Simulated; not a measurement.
# W2NOS MXene bilayer (AA) in a perpendicular field

Wanted: the out-of-plane response of the W2NOS MXene bilayer (AA). A positive field points along +c.

Program: an electronic-structure code. Level of theory: plane-wave DFT, PBE-D3(BJ), built-in PAW. Results are calculated unless marked as measured.

## Step 1: Starting point

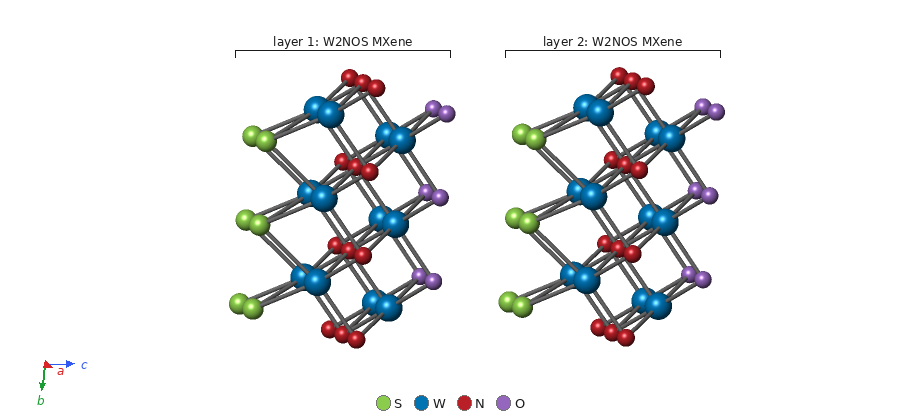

The starting structure, seen from the side, with the c axis across the page (sulfur green, tungsten blue, nitrogen red, oxygen purple). 2×3×1 cells are drawn. Some periodic images of atoms are drawn too.

The cell holds 10 atoms: 2 S, 4 W, 2 N and 2 O. Cell: a = 3.054 Å, b = 3.054 Å, c = 58.384 Å, α = 90.0°, β = 90.0°, γ = 120.0°. Regions: layer 1: W2NOS MXene, 5 atoms (1 S, 2 W, 1 N and 1 O); layer 2: W2NOS MXene, 5 atoms (1 S, 2 W, 1 N and 1 O). Vacuum lies along c.

## Step 2: Relaxing the slab

The starting cell is a guess, so the in-plane lattice and the atoms are relaxed first, with the slab cut off from its images along the normal.

Input file input.yaml:

```yaml
crystal:
  lattice:
    - [3.053908, 0.0, 0.0]
    - [-1.526954, 2.6447619088, 0.0]
    - [0.0, 0.0, 58.3842227452]
  atoms:
    - { symbol: S, position: [0.3333333333, 0.6666666667, 0.3828088985] }
    - { symbol: W, position: [0.6666666667, 0.3333333333, 0.4133584893], spin: 1.0 }
    - { symbol: "N", position: [0.0, 0.0, 0.4339974681] }
    - { symbol: W, position: [0.3333333333, 0.6666666667, 0.4546364469], spin: 1.0 }
    - { symbol: O, position: [0.6666666667, 0.3333333333, 0.4747363255] }
    - { symbol: S, position: [0.3333333333, 0.6666666667, 0.5252636745] }
    - { symbol: W, position: [0.6666666667, 0.3333333333, 0.5558132653], spin: 1.0 }
    - { symbol: "N", position: [0.0, 0.0, 0.5764522441] }
    - { symbol: W, position: [0.3333333333, 0.6666666667, 0.5970912229], spin: 1.0 }
    - { symbol: O, position: [0.6666666667, 0.3333333333, 0.6171911015] }
  periodic: [true, true, false]
magnetization:
  spin_polarized: true
kpoints:
  mp_grid: { grid: [12, 12, 1] }
hamiltonian:
  xc: pbe
  dispersion: d3bj
scf:
  occupations: { method: fermi_dirac, width: 0.05 }
  convergence: { dr2_threshold: 1.0e-09 }
relax:
  f_tol: 0.004
  max_steps: 90
  cell: {}
output:
  write_potential: true
  write_density: true
  volumetric_format: npy
```

On the command line:

```bash
$ dft run input.yaml --threads 4 --pin off --max-ram 12288MiB --backend cpu --events-out ev --progress --plain --runs-dir out
```

Numbers of over 12 decimals in the logs are rounded to 6 here.

Output:

```text
Warning: relax.cell: scf.convergence.dr2_threshold = 1e-9 eV is looser than the 1.78271420961e-10 eV advised for a relaxation that steers and ends on the stress (1e-10 eV for each atom of the cell: 10, times the square of relax.cell.stress_2d_tol = 0.05 N/m over 23.7 Å (the atoms' height at the walk's start and 5 Å past either face), 2.111e-2 GPa, over a crystal's default 0.05). What an SCF threshold leaves in a stress goes as its square root, and in the free energy as the threshold itself, and one threshold admits the most on a small cell: [figures from the program's tests cut] Set scf.convergence.dr2_threshold to 1.78271420961e-10 eV or tighter. [rest of the remark cut]
Engine: dft, aarch64-unknown-linux-gnu
Pseudopotentials: kind: paw
Pseudopotential: S, paw, valence charge 6, recommended cutoff 420 eV (normal), S.paw
Pseudopotential: W, paw, valence charge 14, recommended cutoff 420 eV (normal), W.paw
Pseudopotential: N, paw, valence charge 5, recommended cutoff 420 eV (normal), N.paw
Pseudopotential: O, paw, valence charge 6, recommended cutoff 420 eV (normal), O.paw
Functional definition: PBE
  parameter kappa = 0.804
  parameter beta = 0.066725
  exchange = pbe_x(kappa = kappa, mu = beta*pi^2/3)
  correlation = pbe_c(beta = beta)
Crystal: 10 atoms, lattice volume = 471.561 Å³
Basis set: ecut = 420 eV, 9171 PW (Γ), exchange–correlation on 48×48×800 points (8 copies of the dense FFT grid, shifted against one another)
Bands: 57, of which v1, the nominal top of the filled ones, is band 45 counted from 1 (44 counted from 0)
Symmetry: 6 space group operations
Space group: P3m1 (ITA 156), of the structure as read, at distance tolerance 7.8e-5 Å
Magnetic group: BNS 156.49 (UNI 1279), of the structure as read, at distance tolerance 7.8e-5 Å
k-points: 19 of 144 (time reversal used)
Non-local potential: S, projectors of the file, l = 0: 2, l = 1: 2, l = 2: 2
Non-local potential: W, projectors of the file, l = 0: 3, l = 1: 2, l = 2: 2, l = 3: 1
Non-local potential: N, projectors of the file, l = 0: 2, l = 1: 2, l = 2: 1
Non-local potential: O, projectors of the file, l = 0: 2, l = 1: 2, l = 2: 1
PAW form: soft (Blöchl's): semilocal exchange-correlation on the pseudo side does not see the compensation charge
PAW one-centre angular grid: S, 110 points (default); XC on 64 Gauss nodes
PAW one-centre angular grid: W, 590 points (default); XC on 64 Gauss nodes
PAW one-centre angular grid: N, 110 points (default); XC on 64 Gauss nodes
PAW one-centre angular grid: O, 110 points (default); XC on 64 Gauss nodes
Initial density: superposition of atomic densities (neutral atoms: chi_scale 0, normalization atom)
Starting moments: Σ|m| = 4 μB on 4 of 10 sites
Initial wavefunctions: pseudopotential atomic-orbital guess
Functional: x = pbe(κ = 0.804, μ = 0.219515), c = pbe(β = 0.066725)
SCF iter   1: F=—  HF=-45254.330921 eV  |F-HF|=—  |Δ(HF+E_count)|=         —  Δρ=3.61e-2 (↑3.61e-2 ↓3.14e-2)  dr2=2.60e1  dr2_m=1.88e-1  M=2.039 μB ∫|m|=2.302 μB  β_m=0.30  ethr=3.10e-3  ⟨swp⟩=14.6  Hψ=15619  notcnv=0  defer=2
Mixer restart at iter 1: flushing history
preconditioner: auto → LDOS  [metal: Δε(μ)=0.008 eV  Ē_g=10.332 eV  σ=0.050 eV  W_gap=0.04  n_scr=38 (ndim 8)  ℏωp=13.0 eV  f_vac=0.709  D(μ)=5.75/eV (n_scr^D=26)]
spin=Collinear: LDOS preconditioning applied to the charge; magnetization (m = ρ↑ − ρ↓) channel mixes plain (no charge-response kernel on spin).
SCF iter   2: F=—  HF=-45250.976481 eV  |F-HF|=—  |Δ(HF+E_count)|=    3.35e0  Δρ=2.36e-2 (↑2.36e-2 ↓2.00e-2)  dr2=1.16e1  dr2_m=1.11e-1  M=1.846 μB ∫|m|=2.106 μB  β_m=0.54  ethr=3.10e-3  ⟨swp⟩=3.2  Hψ=4515  notcnv=0  defer=96
SCF iter   3: F=—  HF=-45248.706172 eV  |F-HF|=—  |Δ(HF+E_count)|=    2.27e0  Δρ=4.92e-3 (↑4.92e-3 ↓4.19e-3)  dr2=3.75e-1  dr2_m=2.01e-2  M=1.316 μB ∫|m|=1.511 μB  β_m=0.61  ethr=3.10e-3  ⟨swp⟩=5.4  Hψ=6234  notcnv=0  defer=98
SCF iter   4: F=—  HF=-45248.739579 eV  |F-HF|=—  |Δ(HF+E_count)|=   3.34e-2  Δρ=1.78e-3 (↑1.78e-3 ↓1.57e-3)  dr2=1.68e-2  dr2_m=8.29e-3  M=1.077 μB ∫|m|=1.211 μB  β_m=0.69  ethr=4.16e-4  ⟨swp⟩=3.9  Hψ=5226  notcnv=0  defer=82
SCF iter   5: F=—  HF=-45248.797810 eV  |F-HF|=—  |Δ(HF+E_count)|=         —  Δρ=2.38e-3 (↑2.38e-3 ↓2.32e-3)  dr2=4.76e-3  dr2_m=2.35e-2  M=0.559 μB ∫|m|=0.634 μB  β_m=0.69  ethr=1.87e-5  ⟨swp⟩=3.4  Hψ=5210  notcnv=0  defer=82
SCF iter   6: F=—  HF=-45248.799484 eV  |F-HF|=—  |Δ(HF+E_count)|=   1.67e-3  Δρ=1.35e-3 (↑1.35e-3 ↓1.35e-3)  dr2=4.00e-4  dr2_m=7.82e-3  M=0.393 μB ∫|m|=0.438 μB  β_m=0.84  ethr=5.29e-6  ⟨swp⟩=3.1  Hψ=4843  notcnv=0  defer=82
SCF iter   7: F=—  HF=-45248.801721 eV  |F-HF|=—  |Δ(HF+E_count)|=   2.24e-3  Δρ=3.94e-4 (↑3.83e-4 ↓3.94e-4)  dr2=4.66e-4  dr2_m=6.25e-4  M=0.142 μB ∫|m|=0.153 μB  β_m=0.92  ethr=4.44e-7  ⟨swp⟩=4.9  Hψ=6830  notcnv=0  defer=82
SCF iter   8: F=—  HF=-45248.802079 eV  |F-HF|=—  |Δ(HF+E_count)|=   3.58e-4  Δρ=1.52e-4 (↑1.52e-4 ↓1.45e-4)  dr2=4.19e-5  dr2_m=8.88e-5  M=0.053 μB ∫|m|=0.055 μB  β_m=0.96  ethr=4.44e-7  ⟨swp⟩=3.1  Hψ=4976  notcnv=0  defer=82
SCF iter   9: F=—  HF=-45248.802145 eV  |F-HF|=—  |Δ(HF+E_count)|=   6.67e-5  Δρ=4.37e-5 (↑3.94e-5 ↓4.37e-5)  dr2=2.39e-5  dr2_m=5.01e-6  M=0.003 μB ∫|m|=0.009 μB  β_m=0.97  ethr=4.66e-8  ⟨swp⟩=4.4  Hψ=6116  notcnv=0  defer=82
SCF iter  10: F=—  HF=-45248.802148 eV  |F-HF|=—  |Δ(HF+E_count)|=   2.48e-6  Δρ=2.53e-5 (↑2.53e-5 ↓2.52e-5)  dr2=3.06e-6  dr2_m=2.53e-6  M=-0.006 μB ∫|m|=0.007 μB  β_m=0.98  ethr=2.66e-8  ⟨swp⟩=3.0  Hψ=4756  notcnv=0  defer=82
SCF iter  11: F=—  HF=-45248.802149 eV  |F-HF|=—  |Δ(HF+E_count)|=   1.09e-6  Δρ=7.83e-6 (↑7.52e-6 ↓7.83e-6)  dr2=4.80e-7  dr2_m=2.05e-7  M=-0.001 μB ∫|m|=0.002 μB  β_m=0.99  ethr=3.41e-9  ⟨swp⟩=3.4  Hψ=5278  notcnv=0  defer=82
SCF iter  12: F=—  HF=-45248.802149 eV  |F-HF|=—  |Δ(HF+E_count)|=   1.15e-7  Δρ=4.04e-6 (↑3.86e-6 ↓4.04e-6)  dr2=7.65e-8  dr2_m=5.63e-8  M=0.000 μB ∫|m|=0.001 μB  β_m=1.00  ethr=5.33e-10  ⟨swp⟩=3.3  Hψ=4993  notcnv=0  defer=82
SCF iter  13: F=—  HF=-45248.802149 eV  |F-HF|=—  |Δ(HF+E_count)|=   3.97e-8  Δρ=2.03e-6 (↑2.03e-6 ↓1.79e-6)  dr2=2.94e-8  dr2_m=1.16e-8  M=0.000 μB ∫|m|=0.001 μB  β_m=0.96  ethr=8.50e-11  ⟨swp⟩=3.8  Hψ=5455  notcnv=0  defer=82
SCF iter  14: F=—  HF=-45248.802149 eV  |F-HF|=—  |Δ(HF+E_count)|=   6.30e-8  Δρ=5.31e-7 (↑5.31e-7 ↓4.65e-7)  dr2=3.17e-9  dr2_m=7.08e-10  M=-0.000 μB ∫|m|=0.000 μB  β_m=0.95  ethr=3.27e-11  ⟨swp⟩=3.1  Hψ=4855  notcnv=0  defer=82
[...]
relax step  10: F+E_penalty+E_count = -45249.92936212 eV  Δ(F+E_penalty+E_count) = -5.788e-4 eV  max|allowed force component| = 1.389e-3 eV/Å  Δτ_max = 0.0043 Å  P = +0.032 N/m  Ω = 431.298 Å³  energy of the carried Pulay correction = +4.414e-4 eV  fix = [c, alpha, beta]  reactions: c +0.000 N/m  (8 SCF iters, accepted)
iter 1 solved again at ethr=2.49e-7 eV; its pass at ethr=3.10e-3 eV (dr2=2.24e-4 eV) is discarded
SCF iter   1: F=—  HF=-45249.929013 eV  |F-HF|=—  |Δ(HF+E_count)|=         —  Δρ=2.94e-6 (↑2.91e-6 ↓2.94e-6)  dr2=3.71e-8  dr2_m=1.68e-11  M=0.000 μB ∫|m|=0.000 μB  β_m=0.65  ethr=2.49e-7  ⟨swp⟩=7.9  Hψ=28042  notcnv=0
eigensolver tolerance schedule: the retry pair's looser diagonalisation over-reported the residual by 6037.67 of it (diagonalisation noise at 0.94 of the residual, at the tolerance the schedule requests for it); recorded, not acted on — ethr = c·dr2/N_el stays at c = 1.0e-1
preconditioner: auto → LDOS  [metal: Δε(μ)=0.070 eV  Ē_g=9.519 eV  σ=0.050 eV  W_gap=0.31  n_scr=34 (ndim 8)  ℏωp=13.6 eV  f_vac=0.702  D(μ)=3.79/eV (n_scr^D=22)]
spin=Collinear: LDOS preconditioning applied to the charge; magnetization (m = ρ↑ − ρ↓) channel mixes plain (no charge-response kernel on spin).
SCF iter   2: F=—  HF=-45249.928907 eV  |F-HF|=—  |Δ(HF+E_count)|=   1.06e-4  Δρ=1.33e-6 (↑1.33e-6 ↓1.30e-6)  dr2=1.72e-8  dr2_m=5.32e-12  M=0.000 μB ∫|m|=0.000 μB  β_m=0.43  ethr=4.12e-11  ⟨swp⟩=7.8  Hψ=10744  notcnv=0
SCF iter   3: F=—  HF=-45249.928907 eV  |F-HF|=—  |Δ(HF+E_count)|=   1.73e-8  Δρ=7.94e-7 (↑7.94e-7 ↓7.82e-7)  dr2=3.24e-9  dr2_m=3.68e-12  M=0.000 μB ∫|m|=0.000 μB  β_m=0.72  ethr=1.92e-11  ⟨swp⟩=3.0  Hψ=3612  notcnv=0
SCF iter   4: F=—  HF=-45249.928907 eV  |F-HF|=—  |Δ(HF+E_count)|=  6.55e-11  Δρ=1.75e-7 (↑1.73e-7 ↓1.75e-7)  dr2=1.06e-9  dr2_m=2.38e-13  M=0.000 μB ∫|m|=0.000 μB  β_m=0.62  ethr=3.60e-12  ⟨swp⟩=3.3  Hψ=5267  notcnv=0
SCF iter   5: F=-45249.928907 eV  HF=-45249.928907 eV  |F-HF|=1.69e-9  |Δ(HF+E_count)|=   3.62e-9  Δρ=7.19e-8 (↑6.93e-8 ↓7.19e-8)  dr2=1.28e-10  dr2_m=1.35e-13  M=0.000 μB ∫|m|=0.000 μB  ethr=1.11e-12  ⟨swp⟩=19.5  Hψ=19607  notcnv=0
the starting moments were not kept: the SCF closed with an absolute magnetisation of 9.9e-7 μB, where they sum to 4 μB in size (4 sites). That is at most 0.1 of that sum. Measured as dr2_m measures the in/out step, that magnetisation stands 5.8e-14 eV from none, at or under the dr2_threshold of 1.0e-9 eV: it is no larger than a step whose dr2_m would equal this threshold.
SCF 11 converged in 5 iterations: F = -45249.928907 eV  dr2 = 1.28e-10
relax step  11: F+E_penalty+E_count = -45249.92890684 eV  Δ(F+E_penalty+E_count) = +4.553e-4 eV  max|allowed force component| = 1.375e-3 eV/Å  Δτ_max = 0.0000 Å  P = +0.025 N/m  Ω = 431.298 Å³  fix = [c, alpha, beta]  reactions: c +0.000 N/m  stress off target by 2.47e-2 N/m on what of the cell is left free  SCF on the basis re-selected at this cell (its energy is not comparable with the rows above)  (5 SCF iters)
basis re-selected at this cell: Δ(F+E_penalty+E_count) = +4.553e-4 eV, ΔP = -0.008 N/m vs the last step (what re-selecting the basis moved, of the pressure what is left beyond the Pulay correction that the steps carried, after the strain that the cell walked since its last selection, with what the two solves' SCF thresholds leave and, on support functions, any second-order correction that the steps lacked; it is no m [...]
WARN: The output density's exchange-correlation potential varies sharply where the density is thin. Do not read a vacuum level from v_tot or v_xc, or from such a field of the output density. On a cell that repeats whose density bears no net charge and no dipole along the vacuum's axis use v_es (v_loc + v_h of the components); under efield.dipole_correction with no amplitude use v_es + v_field, which holds any externa [...]
SCF converged after 5 iterations
Magnetization: 0.0000 μB (45.0000 up, 45.0000 down)
Absolute magnetization: 0.0000 μB (∫|ρ↑−ρ↓|, with the PAW one-centre terms)
Spin contamination: 0.0000 ħ² per cell (⟨S²⟩ above its minimum at these occupations)
Per-site moments (μB) at R_I (Å): [(-5.444674276826057e-8, 0.980304), (1.1881541707252468e-7, 0.942273), (-7.817738222564895e-9, 0.888660), (5.891995863398945e-8, 0.855959), (-2.8438268844176394e-8, 0.855959), (-3.637564701436058e-8, 0.979909), (1.5065034045025935e-7, 0.941916), (1.9434543732697067e-8, 0.888303), (4.387269755081552e-8, 0.853280), (-7.691910022285235e-8, 0.853280)]
Free energy (F): -45249.928907 eV
Harris-Foulkes:  -45249.928907 eV  (|F-HF|=1.69e-9)
Internal energy: -45249.894963 eV  (E = F + TS)
E sigma→0 (E₀):  -45249.911935 eV
Entropy (-TS):   -0.033944 eV (-3.394 meV/atom)
Fermi energy:    -5.533165 eV
--- Per-component energies (eV) ---
  E_band       = -2456.053773
  E_kinetic    = 2637.960760
  E_local      = -918841.464442  (includes V_loc(G=0)·N_el)
  E_nonlocal   = 246.516479
  E_hartree    = 457797.351367
  E_xc         = -1532.091363
  E_vxc        = -1474.590581  (∫ρ·V_xc dr)
  E_paw        = -36020.741998  (= ΣΔE_a)
  E_vpaw       = -619.184642  (= ΣTr[D̂ρ^β])
  E_aug_tail   = 0.004874  (compensation charges beyond the density's cutoff)
  E_ewald      = 450466.050407
  E_disp       = -3.481047  (pairwise vdW)
  E_smearing   = -0.033944  (= −TS)
  E_closure    = -0.000000  (closes the sum)
  Σ components = -45249.928907   (vs F -45249.928907, Δ=0.00e0)
--- Forces (eV/Å), atoms counted from 1 ---
  atom   1  S      0.00000000    -0.00000000    -0.00022815
  atom   2  W      0.00000000     0.00000000     0.00096197
  atom   3  N     -0.00000000     0.00000000    -0.00066053
  atom   4  W      0.00000000    -0.00000000    -0.00022344
  atom   5  O      0.00000000    -0.00000000    -0.00117244
  atom   6  S     -0.00000000    -0.00000000    -0.00003258
  atom   7  W     -0.00000000     0.00000000     0.00137541
  atom   8  N      0.00000000    -0.00000000    -0.00005823
  atom   9  W      0.00000000    -0.00000000     0.00133804
  atom  10  O      0.00000000    -0.00000000    -0.00129662
  max |Σ_I F_I| component: 3.43e-6 eV/Å
--- 2D stress c σ (N/m, compression-positive) ---
        0.024675      -0.000000       0.000000
       -0.000000       0.024675       0.000000
        0.000000       0.000000       0.000000
  P = ½ c Tr σ = 0.0247 N/m
--- Band table (eV; the first three rows and the last of 38) ---
  k-point 0 ↑: bands = [... 41 lower, -7.1975, -6.0935, -6.0935, -6.0712, -6.0712, -5.3696, -5.3696, -5.3433, ... 8 higher]
  k-point 1 ↑: bands = [... 41 lower, -7.2397, -6.1112, -6.0691, -5.8391, -5.7957, -5.5309, -5.4906, -5.2892, ... 8 higher]
  k-point 2 ↑: bands = [... 41 lower, -7.3709, -6.4041, -6.2467, -5.8141, -5.7456, -5.6562, -5.6161, -4.7982, ... 8 higher]
  k-point 18 ↓: bands = [... 41 lower, -5.8916, -5.5256, -5.4693, -4.7457, -4.7082, -4.6411, -4.5882, -4.4694, ... 8 higher]
  the weakly bound empty levels are not read free of the cell's end (no_gap_told)
--- Relaxed structure (9 steps of the walk, 8 accepted, 2 SCFs on fresh bases) ---
  F+E_penalty+E_count = -45249.92890684 eV   max|allowed force component| = 1.375e-3 eV/Å   (the final SCF, on the basis selected at the relaxed cell)
  cell:  # Å, volume = 431.2982 Å³
    - [2.920625, 0, 0]
    - [-1.460312, 2.529335, 0]
    - [0, 0, 58.3842227452]
  atoms:
    - { symbol: S, position: [0.333333, 0.666667, 0.378053] }
    - { symbol: W, position: [0.666667, 0.333333, 0.406736] }
    - { symbol: N, position: [-2.1255210746163752e-18, 0, 0.433130] }
    - { symbol: W, position: [0.333333, 0.666667, 0.456096] }
    - { symbol: O, position: [0.666667, 0.333333, 0.476809] }
    - { symbol: S, position: [0.333333, 0.666667, 0.524073] }
    - { symbol: W, position: [0.666667, 0.333333, 0.552733] }
    - { symbol: N, position: [6.500946201681371e-18, 0, 0.579105] }
    - { symbol: W, position: [0.333333, 0.666667, 0.602046] }
    - { symbol: O, position: [0.666667, 0.333333, 0.622568] }
```

Run time: 7.7 min. Hardware: 4 threads of Arm Neoverse V1, shared host; peak memory 1.4 GiB.

The steps of the relaxation:

```csv
step,energy less that of the first step (eV),largest force component (eV/Å),volume (Å³)
1,0.0000,3.0710,471.56
2,-0.5460,1.0283,468.57
3,-0.8832,0.4201,457.07
4,-1.0562,0.5361,431.89
5,-1.1353,0.2828,432.26
6,-1.1349,0.2102,432.26
7,-1.1427,0.0271,431.77
8,-1.1427,0.0017,431.95
9*,-1.1266,0.0028,431.95
10,-1.1272,0.0014,431.30
11*,-1.1268,0.0014,431.30
```

Relaxation steps marked * repeat the geometry before them on a plane-wave basis chosen anew for their cell, so energy and pressure can jump there. Relaxation step 6 was tried and not accepted.

Forces are held to the 6 operations that the run works with; a distortion that breaks them can't arise in this run.

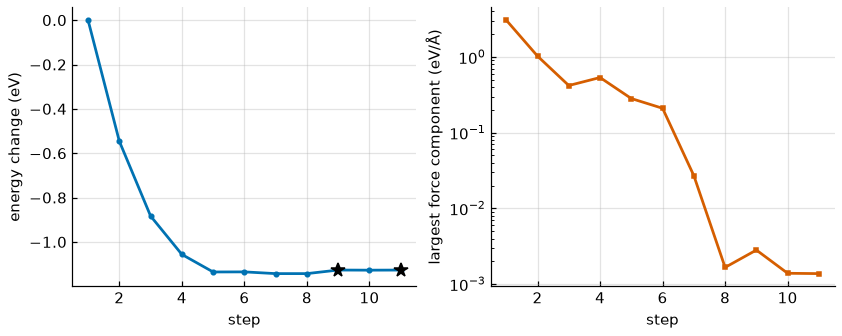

Energy and largest force along the relaxation. Stars mark steps on a basis chosen anew.

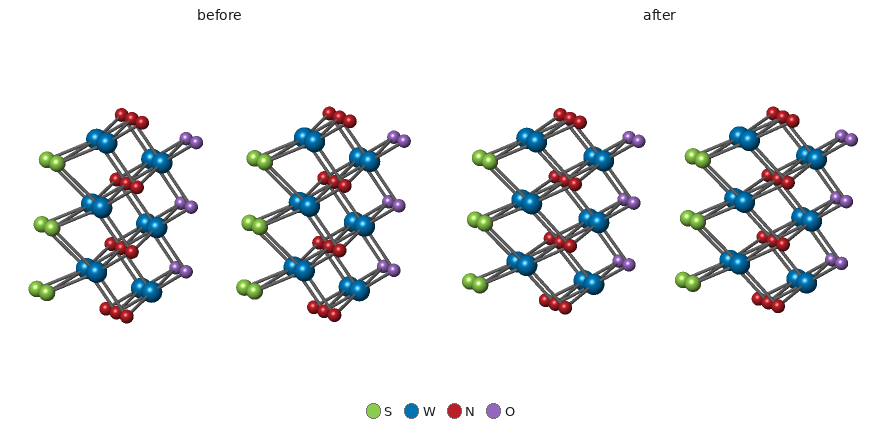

The structure before and after the relaxation, drawn at the same scale.

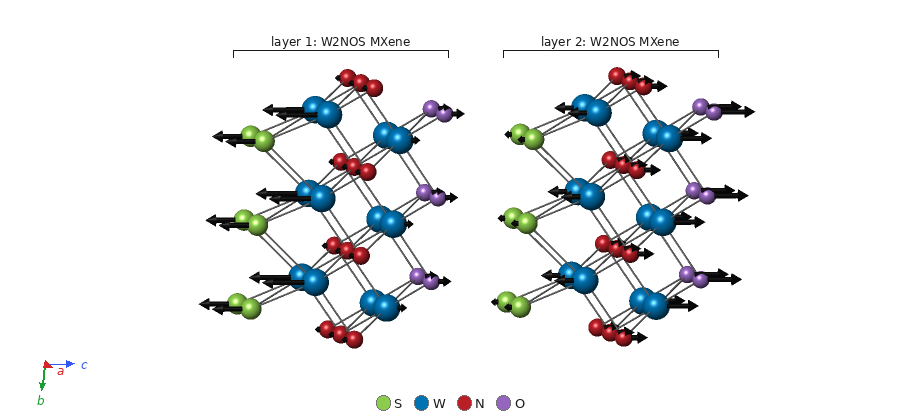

Displacements in the relaxation, exaggerated, measured against the changing cell; the longest in the cell stands for 0.39 Å. 2×3×1 cells are drawn. Some periodic images of atoms are drawn too.

```csv
cell as run,before,after,change
a (Å),3.054,2.921,-4.4 %
b (Å),3.054,2.921,-4.4 %
```

The atoms that moved most (Å, along periodic axes as changes of fractional coordinates times the final cell, across vacuum about the mean position):

```csv
atom,dx,dy,dz,length
W2,0.000,0.000,-0.387,0.387
O10,0.000,0.000,0.314,0.314
W9,0.000,0.000,0.289,0.289
S1,0.000,0.000,-0.278,0.278
W7,0.000,0.000,-0.180,0.180
N8,0.000,0.000,0.155,0.155
O5,0.000,0.000,0.121,0.121
W4,0.000,0.000,0.085,0.085
```

Numbers from this step:

* energy at zero smearing: -45249.9119 eV

The lattice constant a goes from 3.054 to 2.921 Å.

[end of part 1 of 4]

[Logs are printed without paths, hosts, clocks, repeated set-up lines and the standing remarks that a program may print on its own settings, such as how far it seeks lower states.]

[Hosts, paths, dates, database ids (printed as entryN), source tags and the programs' standing remarks are cut or masked in the printed files.]

[Maps of the electrostatic potential energy from the program leave out the sawtooth potential of an applied field or a dipole correction, so their vacuum need not be flat; planar profiles and work functions include it.]
